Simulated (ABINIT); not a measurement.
# A GW chain in ABINIT: AlGaP2 (zincblende [001] superlattice) (P-4m2), part 2 of 2

How does a plane-wave GW calculation on AlGaP2 (zincblende [001] superlattice) (P-4m2) run from the first input to the gap?

ABINIT 10.8.3; LDA and many-body steps on it, plane waves. Known limits of the many-body steps: not at the basis limit; no spin-orbit coupling; coarse k mesh.

So far. Step 2 (Ground state): The gap is indirect, with the least direct gap 0.06 eV higher. Step 3 (Empty states on the mesh, 4×4×4 mesh, 246 bands): On this mesh the gap is 1.440 eV.

The structure was built from a prototype and need not be the compound's stable phase.

## (4) Screening, 4×4×4 mesh, 224 bands, screening to 163.3 eV

The RPA dielectric matrix is built and inverted for each q.

This step: RPA screening on LDA, plane waves, norm-conserving pseudopotentials.

File run.abi:

```
acell 3*1.0 Angstrom
rprim 
  3.831797478269 -0.000000000000 -0.000000000000
  -0.000000000000 3.831797478269 0.000000000000
  -0.000000000000 0.000000000000 5.404841216857
ntypat 3
znucl 31 15 13
natom 4
typat 1 2 3 2
xred 
  0.000000000000 0.000000000000 0.125000000000
  0.500000000000 0.000000000000 0.374249172141
  0.500000000000 0.500000000000 0.625000000000
  0.000000000000 0.500000000000 0.875750827859
pp_dirpath "pseudos"
pseudos "Ga.upf, P.upf, Al.upf"
ecut 45
ngkpt 4 4 4
nshiftk 1
shiftk 0 0 0
kptopt 1
chksymbreak 0
istwfk *1
occopt 1
irdwfk 1
optdriver 3
nband 224
ecuteps 6
inclvkb 2
awtr 1
symchi 1
indata_prefix "in"
outdata_prefix "out"
tmpdata_prefix "tmp"
```

Command:

```
$ OMP_NUM_THREADS=1 mpirun -n 4 abinit run.abi > log
```

Numbers of over 12 decimals in the logs are rounded to 6 here.

What it wrote:

```text
.Version 10.8.3 of ABINIT. v10.8.2 released Aug 2026.

 Symmetries : space group P-4 m 2 (#115); Bravais tP (primitive tetrag.)
[... echo of the input left out ...]
== DATASET  1 ==================================================================
-   mpi_nproc: 4, omp_nthreads: 1 (-1 if OMP is not activated)

--- !DatasetInfo
iteration_state: {dtset: 1, }
dimensions: {natom: 4, nkpt: 18, mband: 224, nsppol: 1, nspinor: 1, nspden: 1, mpw: 7774, }
cutoff_energies: {ecut:  45.0, pawecutdg:  -1.0, }
electrons: {nelect:   3.40000000E+01, charge:   0.00000000E+00, occopt:   1.00000000E+00, tsmear:   1.00000000E-02, }

 SCREENING: Calculation of the susceptibility and dielectric matrices

 Based on a program developped by R.W. Godby, V. Olevano, G. Onida, and L. Reining.
 Incorporated in ABINIT by V. Olevano, G.-M. Rignanese, and M. Torrent.
.Using double precision arithmetic ; gwpc =  8

[... cell and pseudopotentials left out ...]
--------------------------------------------------------------------------------

 ==== K-mesh for the wavefunctions ====
 Number of points in the irreducible wedge :    18
[... list of points left out ...]
 Together with  8 symmetry operations and time-reversal symmetry
 yields    64 points in the full Brillouin Zone.

 ==== Q-mesh for the screening function ====
 Number of points in the irreducible wedge :    18
[... list of points left out ...]
 Together with  8 symmetry operations and time-reversal symmetry
 yields    64 points in the full Brillouin Zone.

 setmesh: FFT mesh size selected  =    36x   36x   48
          total number of points  =        62208

 vcoul_init : cutoff-mode = AUXILIARY_FUNCTION
 q-points for optical limit:   1
     1)      0.000010    0.000020    0.000030

- screening: taking advantage of time-reversal symmetry
- Maximum band index for partially occupied states nbvw = 17
- Remaining bands to be divided among processors   nbcw = 207
- Number of bands treated by each node ~51

 Number of electrons calculated from density =   34.0000; Expected =   34.0000
 average of density, n =  0.063488
 r_s =    1.5550
 omega_plasma =   24.3054 [eV]

 calculating chi0 at frequencies [eV] :
  1    0.000000E+00    0.000000E+00
  2    0.000000E+00    2.430540E+01

--------------------------------------------------------------------------------
  q-point number  1        q = ( 0.000000, 0.000000, 0.000000) [r.l.u.]
--------------------------------------------------------------------------------
[... chi0 elements left out ...]
 For q-point:  0.000010 0.000020 0.000030
  dielectric constant =  11.0782
  dielectric constant without local fields =  12.3940

  Average fulfillment of the sum rule on Im[epsilon] for q-point    1 :     59.03  [%]
[... wings left out ...]
  q-point number  2        q = ( 0.250000, 0.000000, 0.000000) [r.l.u.]
--------------------------------------------------------------------------------
[... chi0 elements left out ...]
  Average fulfillment of the sum rule on Im[epsilon] for q-point    2 :     62.66  [%]

 [... 16 further q-points ...]
```

It took 11 min on 4 MPI ranks of Arm Neoverse V2, shared host; peak memory 5.8 GiB.

Numbers from this step:

| Quantity | Value |
| --- | --- |
| ε∞ with local fields, on this mesh, along the program's q direction | 11.08 |
| the same without local fields | 12.39 |
| plasma frequency | 24.31 eV |
| plane waves in the screening matrix | 359 |

Local fields lower ε∞ by 11 %. On a Γ-centred mesh this coarse the value itself is usually too large, while a short band sum pulls it down.

## (5) Self-energy, 4×4×4 mesh, 224 bands, screening to 163.3 eV

The self-energy is evaluated for the states that the input lists, and the levels follow from it, in one-shot runs by the linearised quasiparticle equation.

This step: G0W0 on LDA, plane waves, norm-conserving pseudopotentials.

run.abi: that of step 4 with these lines changed.

```diff
@@ -25,8 +25,17 @@
 irdwfk 1
-optdriver 3
+optdriver 4
 nband 224
+gwcalctyp 0
+ecutsigx 45
+symsigma 1
+nkptgw 2
+kptgw 
+  0.0000000000 0.0000000000 0.0000000000
+  0.5000000000 0.5000000000 0.0000000000
+bdgw 
+  16 19
+  15 19
 ecuteps 6
-inclvkb 2
-awtr 1
-symchi 1
+irdscr 1
+ppmodel 1
 indata_prefix "in"
```

What it wrote:

```text
.Version 10.8.3 of ABINIT. v10.8.2 released Aug 2026.

 Symmetries : space group P-4 m 2 (#115); Bravais tP (primitive tetrag.)
[... echo of the input left out ...]
== DATASET  1 ==================================================================
-   mpi_nproc: 4, omp_nthreads: 1 (-1 if OMP is not activated)

--- !DatasetInfo
iteration_state: {dtset: 1, }
dimensions: {natom: 4, nkpt: 18, mband: 224, nsppol: 1, nspinor: 1, nspden: 1, mpw: 7774, }
cutoff_energies: {ecut:  45.0, pawecutdg:  -1.0, }
electrons: {nelect:   3.40000000E+01, charge:   0.00000000E+00, occopt:   1.00000000E+00, tsmear:   1.00000000E-02, }

 SIGMA: Calculation of the GW corrections

 Based on a program developped by R.W. Godby, V. Olevano, G. Onida, and L. Reining.
 Incorporated in ABINIT by V. Olevano, G.-M. Rignanese, and M. Torrent.
.Using double precision arithmetic ; gwpc =  8

[... cell and pseudopotentials left out ...]
--------------------------------------------------------------------------------

 ==== K-mesh for the wavefunctions ====
 Number of points in the irreducible wedge :    18
[... list of points left out ...]
 Together with  8 symmetry operations and time-reversal symmetry
 yields    64 points in the full Brillouin Zone.

 ==== Q-mesh for screening function ====
 Number of points in the irreducible wedge :    18
[... list of points left out ...]
 Together with  8 symmetry operations and time-reversal symmetry
 yields    64 points in the full Brillouin Zone.

 vcoul_init : cutoff-mode = AUXILIARY_FUNCTION
 q-points for optical limit:   1
     1)      0.000010    0.000020    0.000030
 setmesh: FFT mesh size selected  =    45x   45x   64
          total number of points  =       129600

 Number of electrons calculated from density =   34.0000; Expected =   34.0000
 average of density, n =  0.063488
 r_s =    1.5550
 omega_plasma =   24.3054 [eV]

 === KS Band Gaps ===
  >>>> For spin  1
   Minimum direct gap =   1.4955 [eV], located at k-point      :   0.0000  0.0000  0.0000
   Fundamental gap    =   1.4397 [eV], Top of valence bands at :   0.0000  0.0000  0.0000
                                       Bottom of conduction at :   0.5000  0.5000  0.0000
 SIGMA fundamental parameters:
 PLASMON POLE MODEL  1
 number of plane-waves for SigmaX                 7731
 number of plane-waves for SigmaC and W            359
 number of plane-waves for wavefunctions          7731
 number of bands                                   224
 number of independent spin polarizations            1
 number of spinorial components                      1
 number of k-points in IBZ                          18
 number of q-points in IBZ                          18
 number of symmetry operations                       8
 number of k-points in BZ                           64
 number of q-points in BZ                           64
 number of frequencies for dSigma/dE                 9
 frequency step for dSigma/dE [eV]                0.25
 number of omega for Sigma on real axis              0
 max omega for Sigma on real axis  [eV]           0.00
 zcut for avoiding poles [eV]                     0.10

 EPSILON^-1 parameters (SCR file):
 dimension of the eps^-1 matrix on file            359
 dimension of the eps^-1 matrix used               359
 number of plane-waves for wavefunctions          7731
 number of bands                                   224
 number of q-points in IBZ                          18
 number of frequencies                               2
 number of real frequencies                          1
 number of imag frequencies                          1

 matrix elements of self-energy operator (all in [eV])

 Perturbative Calculation

--- !SelfEnergy_ee
iteration_state: {dtset: 1, }
kpoint     : [   0.000,    0.000,    0.000, ]
spin       : 1
KS_gap     :    1.495
QP_gap     :    2.374
Delta_QP_KS:    0.878
data: !SigmaeeData |
     Band     E0 <VxcDFT>   SigX SigC(E0)      Z dSigC/dE  Sig(E)    E-E0       E
       16   4.796 -12.580 -14.635   1.136   0.773  -0.293 -13.291  -0.711   4.085
       17   4.796 -12.580 -14.635   1.136   0.773  -0.293 -13.291  -0.711   4.085
       18   6.291  -9.593  -5.643  -3.739   0.798  -0.253  -9.425   0.168   6.459
       19   6.525 -11.318  -6.997  -3.811   0.792  -0.262 -10.914   0.404   6.929

--- !SelfEnergy_ee
iteration_state: {dtset: 1, }
kpoint     : [   0.500,    0.500,    0.000, ]
spin       : 1
KS_gap     :    3.850
QP_gap     :    4.886
Delta_QP_KS:    1.036
data: !SigmaeeData |
     Band     E0 <VxcDFT>   SigX SigC(E0)      Z dSigC/dE  Sig(E)    E-E0       E
       15   2.327 -11.480 -14.308   1.880   0.765  -0.308 -12.204  -0.725   1.602
       16   2.327 -11.480 -14.308   1.880   0.765  -0.308 -12.204  -0.725   1.602
       17   2.386 -10.990 -14.055   1.940   0.762  -0.312 -11.848  -0.858   1.528
       18   6.236  -9.313  -5.401  -3.689   0.801  -0.249  -9.135   0.178   6.414
       19   6.236  -9.313  -5.401  -3.689   0.801  -0.249  -9.135   0.178   6.414

== END DATASET(S) ==============================================================
================================================================================

 -outvars: echo values of variables after computation  --------
           etotal      0.0000000000E+00
            nband         224
             nkpt          18
          spgroup         115
 [... the other variables as echoed above ...]

 Calculation completed.
```

Elapsed: 54 s, on 4 MPI ranks; peak memory 5.2 GiB; 3.6 min of CPU time.

This step gave:

- G0W0 gap on the points computed: 2.329 eV
- starting gap on the mesh: 1.440 eV
- k of the valence top: 0, 0, 0
- k of the conduction bottom: 0.5, 0.5, 0
- Z at the valence top: 0.773
- Z at the conduction bottom: 0.801
- least direct G0W0 gap on the computed points: 2.374 eV

The gap on the mesh goes from 1.44 eV to 2.33 eV, a correction of +0.89 eV.

Limits: finite bands, cutoff and mesh; no spin-orbit coupling; coarse k mesh. v1 is the top filled band, c1 the lowest empty one. Levels before and after the correction, in eV, zero at the valence-band top of each column:

|  | conduction bottom | valence top |
| --- | --- | --- |
| Kohn-Sham | 1.44 | 0.00 |
| G0W0 | 2.33 | 0.00 |

|  | level | energy (eV) |
| --- | --- | --- |
| Kohn-Sham | Γ v2-v1 | 0.000 |
| Kohn-Sham | Γ c1 | 1.496 |
| Kohn-Sham | Γ c2 | 1.729 |
| Kohn-Sham | (0.5 0.5 0) v3-v2 | -2.469 |
| Kohn-Sham | (0.5 0.5 0) v1 | -2.410 |
| Kohn-Sham | (0.5 0.5 0) c1-c2 | 1.440 |
| G0W0 | Γ v2-v1 | 0.000 |
| G0W0 | Γ c1 | 2.374 |
| G0W0 | Γ c2 | 2.844 |
| G0W0 | (0.5 0.5 0) v3-v2 | -2.483 |
| G0W0 | (0.5 0.5 0) v1 | -2.557 |
| G0W0 | (0.5 0.5 0) c1-c2 | 2.329 |

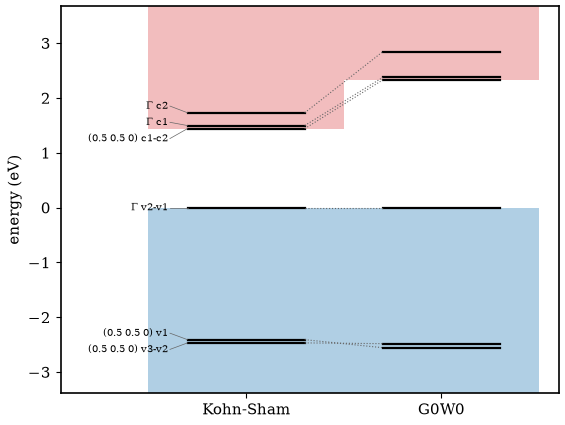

Levels before and after the correction. Shaded: valence and conduction bands.

## (6) Where the time went

Times are wall times on 4 MPI ranks of Arm Neoverse V2, shared host, good to a factor of about two.

| step | time | share | memory (GiB) |
| --- | --- | --- | --- |
| ground state | 65 s | 5 % | 0.43 |
| empty states on the mesh | 6.7 min | 34 % | 0.91 |
| screening | 11 min | 56 % | 5.8 |
| self-energy | 54 s | 5 % | 5.2 |

## (7) What came out

| Property | Result |
| --- | --- |
| LDA gap | 1.44 eV, indirect |
| G0W0 gap on the mesh | 2.33 eV |
| GW settings | 4×4×4 mesh, 224 bands, screening to 163.3 eV, Godby-Needs plasmon pole |
| known limits | not at the basis limit; no spin-orbit coupling; coarse k mesh |

G0W0 moves the gap on the mesh from 1.44 eV to 2.33 eV (+0.89 eV), with Z of 0.77 and 0.80 at the edges. Local fields lower the RPA ε∞ on this mesh from 12.39 to 11.08; a Γ-centred mesh this coarse tends to raise both, most where the direct gap is narrow, while a short band sum lowers them. Only 2 of the mesh's irreducible points were corrected, so a valley elsewhere could overtake. The dearest step here is «screening». Bands and cutoff are finite, so the gap is not at the basis limit. The miss can reach some tenths of an eV and take either sign; the mesh is an error of its own. In the G0W0 run levels were corrected at 2 k points alone, so a gap called «on the mesh» is the least over those, and an edge elsewhere would be missed. The 4×4×4 mesh is coarse for this cell, which bears on the long-range parts of exchange and screening. The many-body steps are scalar-relativistic: spin-orbit coupling is not in them.

[Paths, hosts, dates, memory and timing lines, banners, echoed tables and standing remarks are left out of the program output.]

[Logs are printed without paths, hosts, clocks, repeated set-up lines and the standing remarks that a program may print on its own settings, such as how far it seeks lower states.]

[Runs of the session that timed out or met a known fault of the program may be left out.]

[Hosts, paths, dates, database ids (printed as entryN), source tags and the programs' standing remarks are cut or masked in the printed files.]

[G0W0 gaps are taken among the corrected bands and points alone; a level outside them can change the order at an edge.]

[Where the unnamed code stands beside ABINIT at settings called matched, ABINIT's density can come from a denser mesh and the files from another edition; pairs whose starting gaps differed by over 0.03 eV were left out, so agreement reads better than it is.]
